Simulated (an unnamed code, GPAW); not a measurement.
# A 7-layer slab of Mo(100): work function by functional and basis

Wanted: work functions and dipole of a 7-layer slab of Mo(100), with the cost of each level.

Main program and level: GPAW 26.7.0 and the unnamed code; GPAW, PAW setups; slab in vacuum, in the first sound run; inputs show where later runs differ.

### Step 1. The starting structure

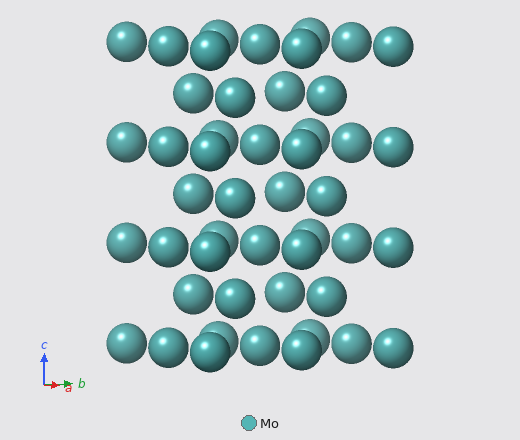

The starting structure, seen from the side, with the c axis up (molybdenum teal). 2×2×1 cells are drawn. Some periodic images of atoms are drawn too.

The cell holds 7 atoms: 7 Mo. Cell: a = 3.150 Å, b = 3.150 Å, c = 25.450 Å, α = 90.0°, β = 90.0°, γ = 90.0°. Vacuum lies along c.

Coordinates:

```
Mo
1.0
     3.15000    0.00000    0.00000
     0.00000    3.15000    0.00000
     0.00000    0.00000   25.45000
Mo
7
Direct
  0.00000 0.00000 0.31434
  0.50000 0.50000 0.37623
  0.00000 0.00000 0.43811
  0.50000 0.50000 0.50000
  0.00000 0.00000 0.56189
  0.50000 0.50000 0.62377
  0.00000 0.00000 0.68566
```

### Step 2. Relaxation

The atoms are relaxed first, since the surface dipole, and with it the work function, follows the positions of the outer layers. The lowest 3 atoms are held at bulk positions and keep their forces.

run.py reads:

```python
import json
import numpy as np
from ase import Atoms
from ase.constraints import FixAtoms
from ase.optimize import BFGS
from gpaw import GPAW, PW

slab = Atoms(
    ['Mo', 'Mo', 'Mo', 'Mo', 'Mo', 'Mo', 'Mo'],
    positions=[
        [0.00000, 0.00000, 8.00000],
        [1.57500, 1.57500, 9.57500],
        [0.00000, 0.00000, 11.15000],
        [1.57500, 1.57500, 12.72500],
        [0.00000, 0.00000, 14.30000],
        [1.57500, 1.57500, 15.87500],
        [0.00000, 0.00000, 17.45000]],
    cell=[[3.15, 0.0, 0.0], [0.0, 3.15, 0.0], [0.0, 0.0, 25.45]],
    pbc=[True, True, False])

slab.calc = GPAW(mode=PW(400), xc='PBE', kpts={'size': (10, 10, 1), 'gamma': True},
                 occupations={'name': 'fermi-dirac', 'width': 0.1}, nbands='160%',
                 convergence={'density': 0.0001}, maxiter=200,
                 poissonsolver={'dipolelayer': 'xy'},
                 symmetry={'tolerance': 1e-3, 'extra_ids': [1, 1, 1, 0, 0, 0, 0]}, txt='slab.txt')
result = {}
slab.set_constraint(FixAtoms([0, 1, 2]))
path = []
opt = BFGS(slab, maxstep=0.2)
opt.attach(lambda: path.append((slab.get_potential_energy(), slab.positions.tolist(), slab.get_forces().tolist())))
result['relaxed'] = bool(opt.run(fmax=0.05, steps=30))
result['path'] = path
energy = slab.get_potential_energy()
fermi = slab.calc.get_fermi_level()
v = slab.calc.get_electrostatic_potential().mean((0, 1)) - fermi
n = slab.calc.get_pseudo_density().mean((0, 1))
L = slab.cell[2, 2]
z = np.arange(len(v)) * L / len(v)
low, high = slab.positions[:, 2].min(), slab.positions[:, 2].max()
below, above = np.interp([low - 5.8, high + 5.8], z, v)
slopes = [np.interp(x, z, np.gradient(v, z)) for x in (low - 5.8, high + 5.8)]
eps = np.array([[slab.calc.get_eigenvalues(k, s) for k in range(len(slab.calc.get_ibz_k_points()))]
                for s in range(slab.calc.get_number_of_spins())]) - fermi
top, bottom = eps[eps < 0].max(), eps[eps > 0].min()
dipole = slab.get_dipole_moment()[2]
print(f'energy {energy:.4f} eV, Fermi level {fermi:.4f} eV, dipole {dipole:.5f} e A')
print(f'potential 5.8 A off the faces, from the Fermi level: lower {below:.4f} eV, upper {above:.4f} eV')
print(f'slope of the potential there: lower {slopes[0]:.5f}, upper {slopes[1]:.5f} eV/A')
print(f'nearest levels on the mesh: {top:.4f} and {bottom:.4f} eV')
print('magnetic moment', round(slab.get_magnetic_moment(), 3))
result.update(energy=energy, fermi=fermi, dipole=dipole, below=below, above=above, slopes=slopes, edges=[top, bottom],
              z=z.tolist(), v=v.tolist(), n=n.tolist(), positions=slab.positions.tolist(),
              forces=slab.get_forces(apply_constraint=False).tolist(), moments=slab.get_magnetic_moments().tolist())
json.dump(result, open('result.json', 'w'))
```

Started as:

```
$ OMP_NUM_THREADS=1 OPENBLAS_NUM_THREADS=1 python run.py
```

The program printed:

```text
Step          Energy          fmax
BFGS:    0      -74.497355        1.328954
BFGS:    1      -74.541835        1.145260
BFGS:    2      -74.611289        0.635385
BFGS:    3      -74.623562        0.204109
BFGS:    4      -74.624762        0.167056
BFGS:    5      -74.626513        0.089168
BFGS:    6      -74.626842        0.042732
energy -74.5048 eV, Fermi level 3.6668 eV, dipole 0.00346 e A
potential 5.8 A off the faces, from the Fermi level: lower 3.9634 eV, upper 3.8848 eV
slope of the potential there: lower -0.00027, upper 0.00024 eV/A
nearest levels on the mesh: -0.0083 and 0.0167 eV
magnetic moment 0.0
```

Wall time 27 min (1 thread of Arm Neoverse V1, shared host); peak memory 0.33 GiB.

The steps of the relaxation:

```csv
step,energy less that of the first step (eV),largest force (eV/Å)
1,0.0000,1.3290
2,-0.0445,1.1453
3,-0.1134,0.6354
4,-0.1260,0.2041
5,-0.1273,0.1671
6,-0.1291,0.0892
7,-0.1296,0.0427
```

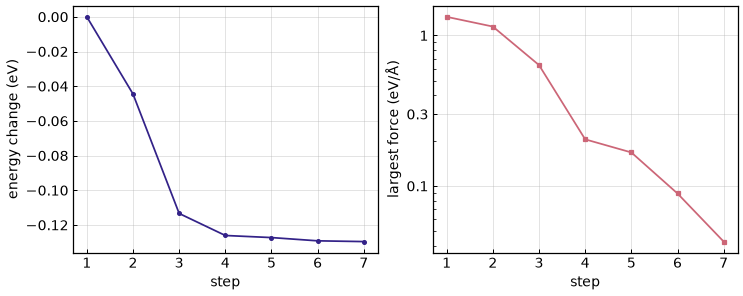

Energy and largest force along the relaxation.

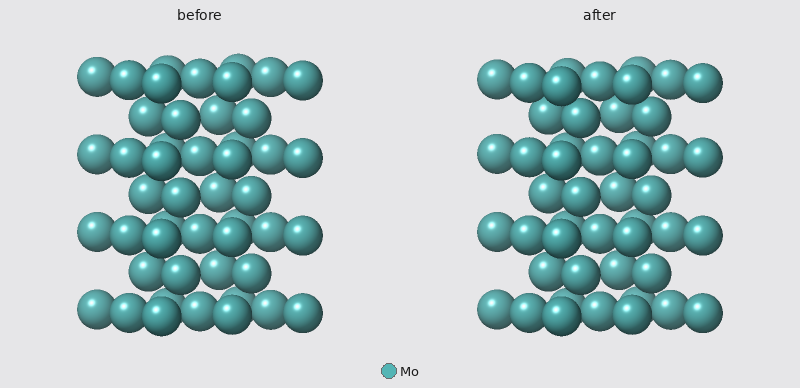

Before and after, at one scale.

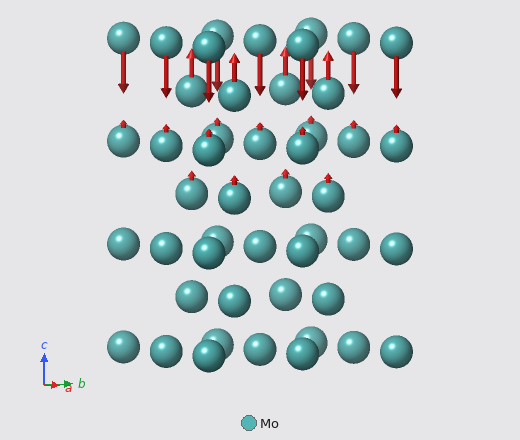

Displacements in the relaxation, exaggerated; the longest in the cell stands for 0.11 Å. 2×2×1 cells are drawn. Some periodic images of atoms are drawn too.

The atoms that moved most (Å):

```csv
atom,dx,dy,dz,length
Mo7,0.000,0.000,-0.106,0.106
Mo6,0.000,0.000,0.074,0.074
Mo4,0.000,0.000,0.025,0.025
Mo5,0.000,0.000,0.021,0.021
```

The relaxed structure:

```cif
data_structure
_symmetry_space_group_name_H-M 'P 1'
_symmetry_Int_Tables_number 1
_cell_length_a 3.1500
_cell_length_b 3.1500
_cell_length_c 25.4500
_cell_angle_alpha 90.000
_cell_angle_beta 90.000
_cell_angle_gamma 90.000
_cell_volume 252.53
loop_
_atom_site_label
_atom_site_type_symbol
_atom_site_fract_x
_atom_site_fract_y
_atom_site_fract_z
_atom_site_occupancy
Mo1 Mo 0.00000 0.00000 0.31434 1
Mo2 Mo 0.50000 0.50000 0.37623 1
Mo3 Mo 0.00000 0.00000 0.43811 1
Mo4 Mo 0.50000 0.50000 0.50098 1
Mo5 Mo 0.00000 0.00000 0.56270 1
Mo6 Mo 0.50000 0.50000 0.62667 1
Mo7 Mo 0.00000 0.00000 0.68148 1
```

Numbers from this step:

| Item | Value |
| --- | --- |
| dipole along the normal | 0.003460 e·Å |
| levels nearest the Fermi level on the mesh | -0.008342, 0.01671 eV from the Fermi level |
| upper work function | 3.885 eV |
| lower work function | 3.963 eV |

The electrostatic potential energy of an electron (without an applied field's), less the Fermi level, planar mean oscillates, so the rows of the table below give means over windows of 1.59 Å about each position, cut where the curve ends. Its maxima inside the range that stand out by 2 % of the span (Å: eV): 8.8: -7.39, 10.4: -7.92, 12.0: -7.42, 13.6: -7.86, 15.2: -7.12, 16.6: -10.6. Its minima: 8.1: -19.0, 9.5: -19.6, 11.1: -19.7, 12.7: -19.5, 14.3: -19.7, 15.9: -19.7, 17.3: -19.4.

The electrostatic potential energy of an electron (without an applied field's), less the Fermi level, planar mean by z; means over each step:

```csv
z (Å),"electrostatic potential energy of an electron (without an applied field's), less the Fermi level, planar mean (eV)"
0.80,3.96
2.39,3.96
3.98,3.95
5.57,3.67
7.16,-4.54
8.75,-13.2
10.34,-13.6
11.93,-13.2
13.52,-13.5
15.11,-12.9
16.70,-15.5
18.29,-3.23
19.88,3.66
21.47,3.88
23.06,3.88
24.65,3.89
```

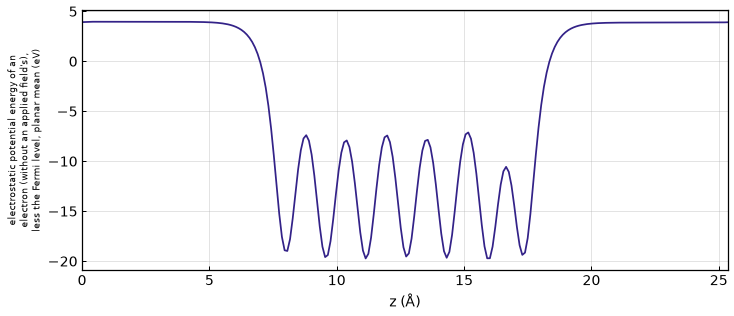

Electrostatic potential energy of an electron (without an applied field's), less the Fermi level, planar mean, plotted against z.

The pseudo valence density, planar mean oscillates, so the rows of the table below give means over windows of 1.48 Å about each position, cut where the curve ends. Its maxima inside the range that stand out by 2 % of the span (Å: e/Å³): 8.1: 1.42, 9.5: 1.45, 11.2: 1.41, 12.7: 1.46, 14.4: 1.40, 15.9: 1.46, 17.4: 1.45. Its minima: 8.7: 0.504, 10.4: 0.483, 11.9: 0.476, 13.6: 0.489, 15.1: 0.457, 16.8: 0.643.

The pseudo valence density, planar mean by z; means over each step:

```csv
z (Å),"pseudo valence density, planar mean (e/Å³)"
3.70,1.3e-4
5.18,0.00312
6.66,0.0981
8.14,0.884
9.62,0.920
11.10,0.916
12.58,0.912
14.06,0.908
15.54,0.884
17.02,0.972
18.50,0.170
19.98,0.00448
21.46,1.8e-4
22.94,7.6e-6
```

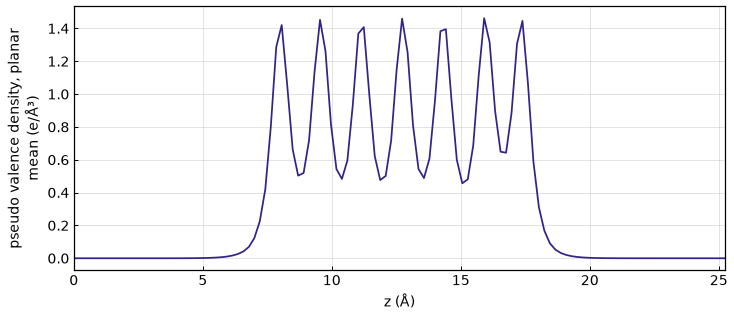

Pseudo valence density, planar mean against z.

The relaxation lowered the energy of the cell by 0.130 eV (energies extrapolated to zero smearing; the optimiser's log prints free energies). The largest force left on a free atom is 0.043 eV/Å.

### Step 3. Plane waves, PBE

With the geometry fixed, the planar mean of the potential gives the vacuum level on each side.

run.py: that of step 2 with these lines changed.

```diff
@@ -3,4 +3,2 @@
 from ase import Atoms
-from ase.constraints import FixAtoms
-from ase.optimize import BFGS
 from gpaw import GPAW, PW
@@ -13,6 +11,6 @@
         [0.00000, 0.00000, 11.15000],
-        [1.57500, 1.57500, 12.72500],
-        [0.00000, 0.00000, 14.30000],
-        [1.57500, 1.57500, 15.87500],
-        [0.00000, 0.00000, 17.45000]],
+        [1.57500, 1.57500, 12.75000],
+        [-0.00000, -0.00000, 14.32077],
+        [1.57500, 1.57500, 15.94886],
+        [0.00000, -0.00000, 17.34355]],
     cell=[[3.15, 0.0, 0.0], [0.0, 3.15, 0.0], [0.0, 0.0, 25.45]],
@@ -22,12 +20,6 @@
                  occupations={'name': 'fermi-dirac', 'width': 0.1}, nbands='160%',
-                 convergence={'density': 0.0001}, maxiter=200,
+                 convergence={'density': 1e-05}, maxiter=200,
                  poissonsolver={'dipolelayer': 'xy'},
-                 symmetry={'tolerance': 1e-3, 'extra_ids': [1, 1, 1, 0, 0, 0, 0]}, txt='slab.txt')
+                 symmetry={'tolerance': 1e-3}, txt='slab.txt')
 result = {}
-slab.set_constraint(FixAtoms([0, 1, 2]))
-path = []
-opt = BFGS(slab, maxstep=0.2)
-opt.attach(lambda: path.append((slab.get_potential_energy(), slab.positions.tolist(), slab.get_forces().tolist())))
-result['relaxed'] = bool(opt.run(fmax=0.05, steps=30))
-result['path'] = path
 energy = slab.get_potential_energy()
```

The program printed:

```text
energy -74.5048 eV, Fermi level 3.6667 eV, dipole 0.00433 e A
potential 5.8 A off the faces, from the Fermi level: lower 3.9640 eV, upper 3.8852 eV
slope of the potential there: lower -0.00038, upper 0.00037 eV/A
nearest levels on the mesh: -0.0085 and 0.0169 eV
magnetic moment 0.0
```

It took 6.2 min on 1 thread; peak memory 0.33 GiB.

This step gave:

| Item | Value |
| --- | --- |
| dipole along the normal | 0.004330 e·Å |
| levels nearest the Fermi level on the mesh | -0.008502, 0.01693 eV from the Fermi level |
| lower work function | 3.964 eV |

The electrostatic potential energy of an electron (without an applied field's), less the Fermi level, planar mean oscillates, so the rows of the table below give means over windows of 1.59 Å about each position, cut where the curve ends. Its maxima inside the range that stand out by 2 % of the span (Å: eV): 8.8: -7.39, 10.4: -7.92, 12.0: -7.42, 13.6: -7.86, 15.2: -7.12, 16.6: -10.6. Its minima: 8.1: -19.0, 9.5: -19.6, 11.1: -19.7, 12.7: -19.5, 14.3: -19.7, 15.9: -19.7, 17.3: -19.4.

Table of electrostatic potential energy of an electron (without an applied field's), less the Fermi level, planar mean by z; means over each step:

```csv
z (Å),"electrostatic potential energy of an electron (without an applied field's), less the Fermi level, planar mean (eV)"
0.80,3.96
2.39,3.96
3.98,3.95
5.57,3.67
7.16,-4.54
8.75,-13.2
10.34,-13.6
11.93,-13.2
13.52,-13.5
15.11,-12.9
16.70,-15.5
18.29,-3.23
19.88,3.66
21.47,3.88
23.06,3.89
24.65,3.89
```

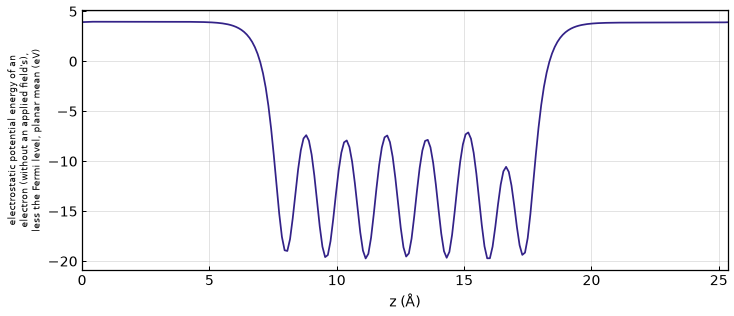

Electrostatic potential energy of an electron (without an applied field's), less the Fermi level, planar mean against z.

The pseudo valence density, planar mean oscillates, so the rows of the table below give means over windows of 1.48 Å about each position, cut where the curve ends. Its maxima inside the range that stand out by 2 % of the span (Å: e/Å³): 8.1: 1.42, 9.5: 1.45, 11.2: 1.41, 12.7: 1.46, 14.4: 1.40, 15.9: 1.46, 17.4: 1.45. Its minima: 8.7: 0.504, 10.4: 0.483, 11.9: 0.476, 13.6: 0.489, 15.1: 0.457, 16.8: 0.643.

The pseudo valence density, planar mean by z; means over each step:

```csv
z (Å),"pseudo valence density, planar mean (e/Å³)"
3.70,1.3e-4
5.18,0.00312
6.66,0.0981
8.14,0.884
9.62,0.920
11.10,0.916
12.58,0.912
14.06,0.908
15.54,0.884
17.02,0.972
18.50,0.170
19.98,0.00448
21.46,1.8e-4
22.94,7.7e-6
```

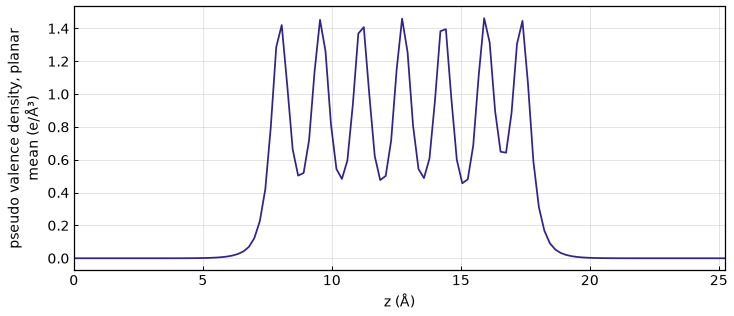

Pseudo valence density, planar mean against z.

Force by atom:

```csv
atom,x (eV/Å),y (eV/Å),z (eV/Å),size
Mo1,0.00,0.00,1.31,1.31
Mo2,0.00,0.00,-1.14,1.14
Mo3,0.00,0.00,-0.09,0.09
Mo4,0.00,0.00,-0.02,0.02
Mo5,0.00,0.00,-0.02,0.02
Mo6,0.00,0.00,-0.04,0.04
Mo7,0.00,0.00,-0.01,0.01
```

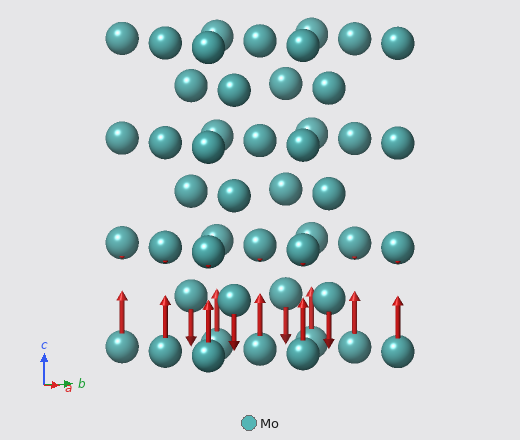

Force as arrows, the longest 1.31 eV/Å. 2×2×1 cells are drawn. Some periodic images of atoms are drawn too.

The potential is flat to 3.8e-4 eV/Å where it is read, so the vacuum is wide enough.

### Step 4. Self-consistent run: xc = "revPBE"

The same geometry under revPBE, to see how far the functional moves the levels against the vacuum.

run.py: that of step 3 with these lines changed.

```diff
@@ -18,3 +18,3 @@
 
-slab.calc = GPAW(mode=PW(400), xc='PBE', kpts={'size': (10, 10, 1), 'gamma': True},
+slab.calc = GPAW(mode=PW(400), xc='revPBE', kpts={'size': (10, 10, 1), 'gamma': True},
                  occupations={'name': 'fermi-dirac', 'width': 0.1}, nbands='160%',
```

The program printed:

```text
energy -71.5454 eV, Fermi level 3.7719 eV, dipole 0.00448 e A
potential 5.8 A off the faces, from the Fermi level: lower 3.8104 eV, upper 3.7288 eV
slope of the potential there: lower -0.00042, upper 0.00039 eV/A
nearest levels on the mesh: -0.0117 and 0.0068 eV
magnetic moment 0.0
```

The job ended after 6.7 min (1 thread; peak memory 0.33 GiB).

This step gave:

- dipole along the normal: 0.004477 e·Å
- levels nearest the Fermi level on the mesh: -0.01169, 0.006784 eV from the Fermi level
- upper work function: 3.729 eV
- lower work function: 3.810 eV

The electrostatic potential energy of an electron (without an applied field's), less the Fermi level, planar mean oscillates, so the rows of the table below give means over windows of 1.59 Å about each position, cut where the curve ends. Its maxima inside the range that stand out by 2 % of the span (Å: eV): 8.8: -7.44, 10.4: -7.97, 12.0: -7.48, 13.6: -7.91, 15.2: -7.17, 16.6: -10.6. Its minima: 8.1: -19.0, 9.5: -19.6, 11.1: -19.8, 12.7: -19.6, 14.3: -19.7, 15.9: -19.8, 17.3: -19.4.

Table of electrostatic potential energy of an electron (without an applied field's), less the Fermi level, planar mean by z; means over each step:

```csv
z (Å),"electrostatic potential energy of an electron (without an applied field's), less the Fermi level, planar mean (eV)"
0.80,3.81
2.39,3.81
3.98,3.80
5.57,3.53
7.16,-4.61
8.75,-13.2
10.34,-13.6
11.93,-13.2
13.52,-13.6
15.11,-12.9
16.70,-15.6
18.29,-3.31
19.88,3.51
21.47,3.72
23.06,3.73
24.65,3.73
```

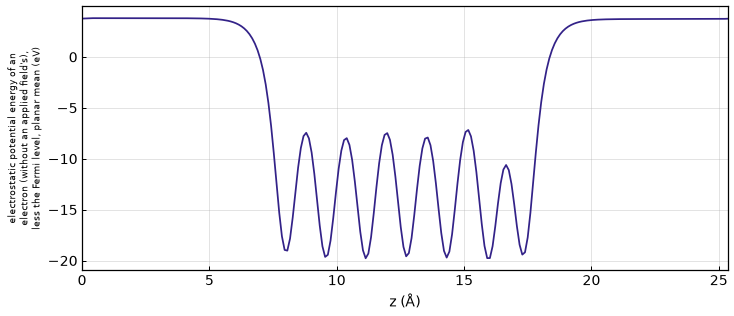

Electrostatic potential energy of an electron (without an applied field's), less the Fermi level, planar mean against z.

The pseudo valence density, planar mean oscillates, so the rows of the table below give means over windows of 1.48 Å about each position, cut where the curve ends. Its maxima inside the range that stand out by 2 % of the span (Å: e/Å³): 8.1: 1.42, 9.5: 1.45, 11.2: 1.41, 12.7: 1.46, 14.4: 1.40, 15.9: 1.46, 17.4: 1.45. Its minima: 8.7: 0.503, 10.4: 0.483, 11.9: 0.476, 13.6: 0.488, 15.1: 0.456, 16.8: 0.643.

Pseudo valence density, planar mean against z; means over each step:

```csv
z (Å),"pseudo valence density, planar mean (e/Å³)"
3.70,1.3e-4
5.18,0.00302
6.66,0.0979
8.14,0.884
9.62,0.920
11.10,0.916
12.58,0.912
14.06,0.908
15.54,0.884
17.02,0.972
18.50,0.170
19.98,0.00435
21.46,1.8e-4
22.94,8.2e-6
```

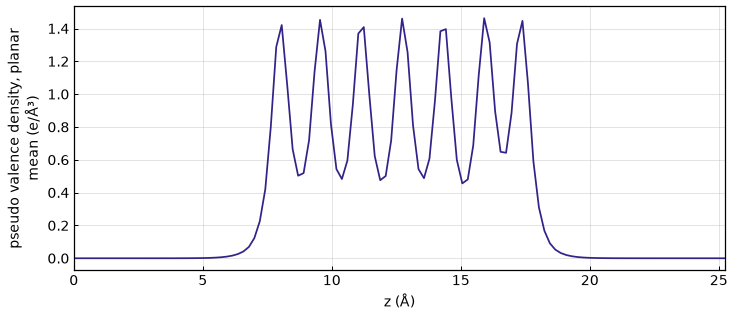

Pseudo valence density, planar mean, plotted against z.

Force by atom:

```csv
atom,x (eV/Å),y (eV/Å),z (eV/Å),size
Mo1,0.00,0.00,1.15,1.15
Mo2,0.00,0.00,-1.14,1.14
Mo3,0.00,0.00,-0.08,0.08
Mo4,0.00,0.00,-0.02,0.02
Mo5,0.00,0.00,-0.02,0.02
Mo6,0.00,0.00,-0.05,0.05
Mo7,0.00,0.00,0.17,0.17
```

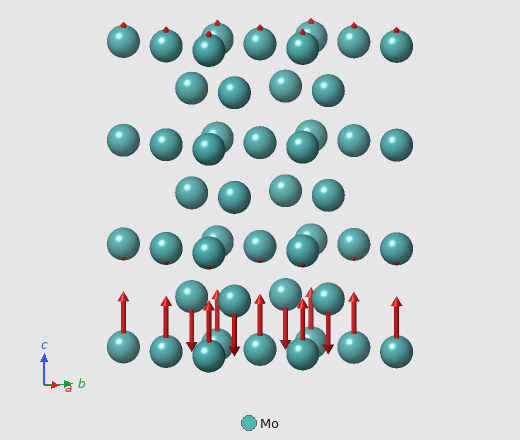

Force as arrows, the longest 1.15 eV/Å. 2×2×1 cells are drawn. Some periodic images of atoms are drawn too.

The upper face's work function is 3.729 eV, against 3.885 eV in the first plane-wave PBE run at this geometry.

(Continued in part 2 of 3.)

[Logs are printed without paths, hosts, clocks, repeated set-up lines and the standing remarks that a program may print on its own settings, such as how far it seeks lower states.]

[Hosts, paths, dates, database ids (printed as entryN), source tags and the programs' standing remarks are cut or masked in the printed files.]
